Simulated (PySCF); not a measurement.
# B2BrH5O2Si: NMR shifts at several levels of theory, part 2 of 2

PySCF 2.14.0. Atoms count from 0. Earlier steps stand in the parts before.

## Step 9: NMR shieldings: wB97X-D/pcSseg-1

What the job is given:

```
{"job": {"kind": "nmr", "xc": "wB97X-D", "basis": "pcSseg-1", "pop": false}, "charge": 0, "multiplicity": 1}
B      3.122847    -1.247420    -0.930469
O      1.852361    -0.975467    -1.250722
B      0.589059    -0.802636    -1.642342
Br     0.158781    -1.117648    -3.515316
O     -0.367381    -0.418715    -0.784116
Si    -2.025646    -0.163680    -0.964559
H      3.410418    -2.374838    -0.598669
H      3.934742    -0.352473    -0.981221
H     -2.528980     0.172405     0.393021
H     -2.260602     0.967436    -1.903499
H     -2.674947    -1.406048    -1.466704
```

Method: GIAO wB97X-D/pcSseg-1 NMR shielding, non-relativistic, gas phase.

The log of the run:

```text
coarse grid: 46824 points
cycle   1  E = -3066.5357816855  dE = -5.158e-01  |g| = 1.108e+00  |ddm| = 2.897e+00
cycle   2  E = -3066.5049097194  dE =  3.087e-02  |g| = 1.097e+00  |ddm| = 1.019e+00
cycle   3  E = -3066.6901238713  dE = -1.852e-01  |g| = 1.509e-01  |ddm| = 6.238e-01
cycle   4  E = -3066.6941105303  dE = -3.987e-03  |g| = 2.919e-02  |ddm| = 1.104e-01
cycle   5  E = -3066.6942914642  dE = -1.809e-04  |g| = 8.751e-03  |ddm| = 2.974e-02
cycle   6  E = -3066.6943085556  dE = -1.709e-05  |g| = 3.784e-03  |ddm| = 1.001e-02
cycle   7  E = -3066.6943109617  dE = -2.406e-06  |g| = 1.111e-03  |ddm| = 3.095e-03
final grid: 96696 points
cycle   8  E = -3066.6940510438  dE = -9.959e-07  |g| = 1.467e-03  |ddm| = 2.516e-03
cycle   9  E = -3066.6940509145  dE =  1.293e-07  |g| = 1.770e-03  |ddm| = 1.580e-03
cycle  10  E = -3066.6940514137  dE = -4.992e-07  |g| = 1.326e-04  |ddm| = 8.428e-04
cycle  11  E = -3066.6940514176  dE = -3.846e-09  |g| = 4.424e-05  |ddm| = 1.095e-04
cycle  12  E = -3066.6940514186  dE = -1.076e-09  |g| = 1.379e-05  |ddm| = 7.138e-05
cycle  13  E = -3066.6940514187  dE = -9.868e-11  |g| = 7.651e-06  |ddm| = 1.857e-05
converged SCF energy = -3066.6940514187

GIAO shielding tensors (ppm)
atom      isotropic    diamagn.    paramagn.     s11        s22        s33       span
  0 B       58.383     193.125    -134.742      6.408     61.743    106.997    100.589
  1 O       71.973     389.993    -318.020    -18.903     28.116    206.706    225.609
  2 B       80.545     196.596    -116.051     68.496     85.889     87.250     18.753
  3 Br    2487.643    3124.006    -636.363   2217.958   2368.308   2876.663    658.705
  4 O      213.337     398.416    -185.079     90.841    259.839    289.330    198.489
  5 Si     382.106     877.597    -495.492    343.993    353.827    448.498    104.505
  6 H       26.124      28.595      -2.471     25.095     25.552     27.725      2.630
  7 H       26.137      29.094      -2.957     25.115     25.626     27.669      2.554
  8 H       26.547      28.821      -2.274     23.175     24.680     31.786      8.611
  9 H       26.445      28.104      -1.659     23.029     25.406     30.900      7.871
 10 H       26.422      27.702      -1.280     22.929     25.602     30.736      7.807
```

Wall time 20 s (1 thread of Arm Neoverse V2, shared host); peak memory 0.9 GiB.

In short: δ B0 43.2, B2 21.1, O1 261.2, O4 119.9, H6 5.25, H8 4.91 ppm (means over like atoms).

## Step 10: Nuclear shieldings: LC-wPBE/pcSseg-1

Settings changed since step 9:

```diff
@@ -1,2 +1,2 @@
-{"job": {"kind": "nmr", "xc": "wB97X-D", "basis": "pcSseg-1", "pop": false}, "charge": 0, "multiplicity": 1}
+{"job": {"kind": "nmr", "xc": "LC-wPBE", "basis": "pcSseg-1", "pop": false}, "charge": 0, "multiplicity": 1}
 B      3.122847    -1.247420    -0.930469
```

Level: GIAO LC-wPBE/pcSseg-1 NMR shielding, non-relativistic, gas phase.

The log of the run:

```text
coarse grid: 46824 points
cycle   1  E = -3065.9603345035  dE = -4.696e-01  |g| = 1.157e+00  |ddm| = 2.897e+00
cycle   2  E = -3065.9771442094  dE = -1.681e-02  |g| = 1.003e+00  |ddm| = 9.212e-01
cycle   3  E = -3066.1191744850  dE = -1.420e-01  |g| = 1.536e-01  |ddm| = 5.383e-01
cycle   4  E = -3066.1232969891  dE = -4.123e-03  |g| = 3.057e-02  |ddm| = 1.045e-01
cycle   5  E = -3066.1235034467  dE = -2.065e-04  |g| = 8.661e-03  |ddm| = 3.227e-02
cycle   6  E = -3066.1235229327  dE = -1.949e-05  |g| = 3.862e-03  |ddm| = 1.233e-02
cycle   7  E = -3066.1235256609  dE = -2.728e-06  |g| = 1.029e-03  |ddm| = 2.844e-03
final grid: 96696 points
cycle   8  E = -3066.1234893425  dE = -1.232e-07  |g| = 1.227e-03  |ddm| = 1.701e-03
cycle   9  E = -3066.1234893157  dE =  2.678e-08  |g| = 1.430e-03  |ddm| = 1.168e-03
cycle  10  E = -3066.1234896282  dE = -3.126e-07  |g| = 7.160e-05  |ddm| = 6.290e-04
cycle  11  E = -3066.1234896302  dE = -1.948e-09  |g| = 3.965e-05  |ddm| = 1.009e-04
cycle  12  E = -3066.1234896309  dE = -7.171e-10  |g| = 1.340e-05  |ddm| = 8.482e-05
converged SCF energy = -3066.1234896309

GIAO shielding tensors (ppm)
atom      isotropic    diamagn.    paramagn.     s11        s22        s33       span
  0 B       54.500     193.231    -138.732     -3.593     57.108    109.984    113.578
  1 O       74.058     390.015    -315.957    -17.390     30.530    209.033    226.423
  2 B       79.744     196.640    -116.896     66.005     85.328     87.900     21.895
  3 Br    2494.443    3123.381    -628.938   2220.931   2374.949   2887.450    666.518
  4 O      220.066     397.864    -177.798     96.650    264.585    298.965    202.315
  5 Si     383.771     877.637    -493.865    344.525    353.990    452.799    108.275
  6 H       25.955      28.465      -2.510     24.997     25.380     27.487      2.491
  7 H       25.966      28.951      -2.985     25.017     25.471     27.409      2.392
  8 H       26.509      28.726      -2.216     23.148     24.609     31.770      8.622
  9 H       26.426      28.037      -1.611     23.008     25.385     30.885      7.878
 10 H       26.406      27.652      -1.246     22.908     25.585     30.725      7.817
```

Run time: 24 s. Hardware: 1 thread of Arm Neoverse V2, shared host; peak memory 0.91 GiB.

This run: δ B0 46.7, B2 21.5, O1 264.7, O4 118.7, H6 5.37, H8 4.88 ppm (means over like atoms).

## Step 11: Shielding tensors: PBE0/STO-3G

Settings changed since step 10:

```diff
@@ -1,2 +1,2 @@
-{"job": {"kind": "nmr", "xc": "LC-wPBE", "basis": "pcSseg-1", "pop": false}, "charge": 0, "multiplicity": 1}
+{"job": {"kind": "nmr", "xc": "PBE0", "basis": "STO-3G", "pop": true}, "charge": 0, "multiplicity": 1}
 B      3.122847    -1.247420    -0.930469
```

With the program's defaults for keys left out, this is: GIAO PBE0/STO-3G NMR shielding, non-relativistic, gas phase.

The log of the run:

```text
coarse grid: 46824 points
cycle   1  E = -3032.0717767176  dE = -2.937e+00  |g| = 7.148e-01  |ddm| = 4.053e+00
cycle   2  E = -3031.9993895278  dE =  7.239e-02  |g| = 9.790e-01  |ddm| = 2.104e+00
cycle   3  E = -3032.2573381087  dE = -2.579e-01  |g| = 9.270e-02  |ddm| = 1.153e+00
cycle   4  E = -3032.2607572502  dE = -3.419e-03  |g| = 2.893e-02  |ddm| = 2.268e-01
cycle   5  E = -3032.2610613921  dE = -3.041e-04  |g| = 8.721e-03  |ddm| = 5.220e-02
cycle   6  E = -3032.2610809734  dE = -1.958e-05  |g| = 2.754e-03  |ddm| = 1.317e-02
cycle   7  E = -3032.2610833268  dE = -2.353e-06  |g| = 4.017e-04  |ddm| = 3.942e-03
final grid: 96696 points
cycle   8  E = -3032.2610753243  dE = -2.895e-09  |g| = 4.228e-04  |ddm| = 1.085e-03
cycle   9  E = -3032.2610752720  dE =  5.230e-08  |g| = 6.098e-04  |ddm| = 1.223e-03
cycle  10  E = -3032.2610753784  dE = -1.064e-07  |g| = 4.888e-05  |ddm| = 7.343e-04
cycle  11  E = -3032.2610753792  dE = -7.904e-10  |g| = 5.125e-06  |ddm| = 7.466e-05
converged SCF energy = -3032.2610753792

GIAO shielding tensors (ppm)
atom      isotropic    diamagn.    paramagn.     s11        s22        s33       span
  0 B       86.923     199.169    -112.246     49.961     77.613    133.196     83.235
  1 O      197.752     385.411    -187.659     -6.452    227.475    372.232    378.684
  2 B      111.576     206.230     -94.654     96.712    111.449    126.568     29.856
  3 Br    2896.483    3096.981    -200.499   2766.736   2931.384   2991.328    224.593
  4 O      330.508     384.138     -53.631    101.830    404.501    485.191    383.361
  5 Si     555.773     867.330    -311.556    508.587    522.984    635.749    127.161
  6 H       27.572      30.232      -2.660     26.831     27.356     28.529      1.698
  7 H       27.538      30.801      -3.263     26.865     27.324     28.426      1.561
  8 H       29.654      31.534      -1.879     25.520     27.085     36.358     10.838
  9 H       29.644      30.432      -0.788     25.589     28.186     35.157      9.568
 10 H       29.658      29.820      -0.162     25.516     28.414     35.043      9.527
```

Wall time 4.1 s (1 thread of Arm Neoverse V2, shared host); peak memory 0.38 GiB.

This run: δ B0 41.8, B2 17.2, O1 144.0, O4 11.2, H6 5.05, H8 2.95 ppm (means over like atoms).

## Step 12: Shielding tensors: PBE0/6-31G

Settings changed since step 11:

```diff
@@ -1,2 +1,2 @@
-{"job": {"kind": "nmr", "xc": "PBE0", "basis": "STO-3G", "pop": true}, "charge": 0, "multiplicity": 1}
+{"job": {"kind": "nmr", "xc": "PBE0", "basis": "6-31G", "pop": true}, "charge": 0, "multiplicity": 1}
 B      3.122847    -1.247420    -0.930469
```

With the program's defaults for keys left out, this is: GIAO PBE0/6-31G NMR shielding, non-relativistic, gas phase.

The log of the run:

```text
coarse grid: 46824 points
cycle   1  E = -3065.6933776640  dE = -3.356e-01  |g| = 8.450e-01  |ddm| = 3.196e+00
cycle   2  E = -3065.4762490414  dE =  2.171e-01  |g| = 1.361e+00  |ddm| = 1.650e+00
cycle   3  E = -3065.8296922247  dE = -3.534e-01  |g| = 1.128e-01  |ddm| = 1.110e+00
cycle   4  E = -3065.8327721616  dE = -3.080e-03  |g| = 3.230e-02  |ddm| = 2.124e-01
cycle   5  E = -3065.8329947267  dE = -2.226e-04  |g| = 1.030e-02  |ddm| = 4.450e-02
cycle   6  E = -3065.8330143604  dE = -1.963e-05  |g| = 2.968e-03  |ddm| = 9.287e-03
cycle   7  E = -3065.8330162433  dE = -1.883e-06  |g| = 4.152e-04  |ddm| = 3.241e-03
final grid: 96696 points
cycle   8  E = -3065.8329560180  dE =  9.705e-09  |g| = 5.820e-04  |ddm| = 1.238e-03
cycle   9  E = -3065.8329559100  dE =  1.080e-07  |g| = 9.617e-04  |ddm| = 1.314e-03
cycle  10  E = -3065.8329560929  dE = -1.830e-07  |g| = 6.619e-05  |ddm| = 7.347e-04
cycle  11  E = -3065.8329560941  dE = -1.204e-09  |g| = 1.260e-05  |ddm| = 9.200e-05
cycle  12  E = -3065.8329560942  dE = -2.183e-11  |g| = 2.726e-06  |ddm| = 1.618e-05
converged SCF energy = -3065.8329560942

GIAO shielding tensors (ppm)
atom      isotropic    diamagn.    paramagn.     s11        s22        s33       span
  0 B       72.671     194.326    -121.655     19.631     80.398    117.985     98.353
  1 O       71.730     402.488    -330.757    -17.021     34.338    197.875    214.896
  2 B       95.314     199.738    -104.425     85.632     96.611    103.698     18.066
  3 Br    2582.809    3117.073    -534.263   2401.684   2467.475   2879.269    477.585
  4 O      223.362     404.565    -181.203     67.923    284.785    317.378    249.455
  5 Si     443.450     879.039    -435.589    400.055    411.247    519.048    118.994
  6 H       26.277      28.994      -2.716     25.704     25.879     27.249      1.545
  7 H       26.285      29.412      -3.126     25.745     25.888     27.222      1.477
  8 H       27.389      28.899      -1.510     23.126     25.665     33.376     10.249
  9 H       27.322      28.255      -0.933     23.211     26.150     32.604      9.392
 10 H       27.317      28.068      -0.751     23.162     26.343     32.445      9.283
```

Wall time 8.3 s (1 thread of Arm Neoverse V2, shared host); peak memory 0.5 GiB.

In short: δ B0 40.5, B2 17.8, O1 246.8, O4 95.1, H6 6.33, H8 5.27 ppm (means over like atoms).

## Step 13: Run by run: NMR shifts

Shifts (ppm) of some atoms, chosen among heavy atoms and hydrogens apart, means over like atoms, with basis size and wall time:

| run | H6 | H8 | B0 | O1 | O4 | Br3 | Si5 | functions | time |
| --- | --- | --- | --- | --- | --- | --- | --- | --- | --- |
| PBE0/pcSseg-1 | 5.42 | 4.99 | 45.0 | 278.0 | 126.7 | 121 | -30.0 | 158 | 14 s |
| mPW1PW91/pcSseg-1 | 5.37 | 4.94 | 44.6 | 275.1 | 125.9 | 114 | -30.0 | 158 | 15 s |
| WP04/pcSseg-1 | 4.69 | 4.22 | 41.6 | 240.0 | 114.5 | 53 | -38.7 | 158 | 15 s |
| B97-2/pcSseg-1 | 5.29 | 4.87 | 42.4 | 264.6 | 120.9 | 101 | -31.8 | 158 | 15 s |
| BHandHLYP/pcSseg-1 | 5.15 | 4.72 | 45.5 | 258.4 | 118.9 | 74 | -35.1 | 158 | 14 s |
| CAM-B3LYP/pcSseg-1 | 5.33 | 4.89 | 46.9 | 279.7 | 128.4 | 101 | -33.1 | 158 | 20 s |
| wB97X-D/pcSseg-1 | 5.25 | 4.91 | 43.2 | 261.2 | 119.9 | 88 | -29.2 | 158 | 20 s |
| LC-wPBE/pcSseg-1 | 5.37 | 4.88 | 46.7 | 264.7 | 118.7 | 92 | -25.3 | 158 | 24 s |
| PBE0/STO-3G | 5.05 | 2.95 | 41.8 | 144.0 | 11.2 | -56 | -38.2 | 52 | 4.1 s |
| PBE0/6-31G | 6.33 | 5.27 | 40.5 | 246.8 | 95.1 | 2 | 1.3 | 86 | 8.3 s |

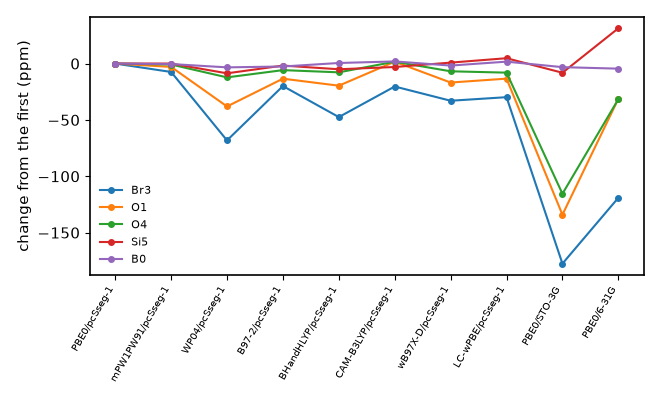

How five of the tabulated atoms move from run to run.

## Step 14: Outcome

What follows sums up all 2 parts.

| quantity | value |
| --- | --- |
| point group | C1 |
| rotational constants (main isotopes) | 1.92, 1.41, 0.82 GHz |
| 1H shifts against TMS (PBE0/pcSseg-1, means over atoms taken as alike) | 5.42, 4.99 ppm |
| 11B shifts against BF3·OEt2 (PBE0/pcSseg-1) | 45.0, 21.2 ppm |
| 17O shifts against H2O (PBE0/pcSseg-1) | 278.0, 126.7 ppm |
| 79Br shifts against HBr (PBE0/pcSseg-1) | 121 ppm |
| 29Si shifts against TMS (PBE0/pcSseg-1) | -30.0 ppm |
| range of the shift of Br3 | -56 to 121 ppm |
| property runs in this session | 10, of which 0 failed and 1 gave unsound results |

What this shows: Single values in the summary come from the first run of each kind that ended normally (PBE0/pcSseg-1), which need not be the best level. Relaxing lowered the energy by 0.253 eV in 14 steps; the close pair that moved most is B0–H6, from 1.153 to 1.210 Å. At PBE0/pcSseg-1: The largest span, 660 ppm, is at Br3, where the paramagnetic term is -661 ppm. In ppm, Br3 moves most: its shift spreads over 177 ppm, from -56 (PBE0/STO-3G) to 121 (PBE0/pcSseg-1). A minimal basis is unusable for shieldings, so that end is no result. Spin-orbit coupling is left out, which matters for shieldings and couplings at and beside the heavy atoms.
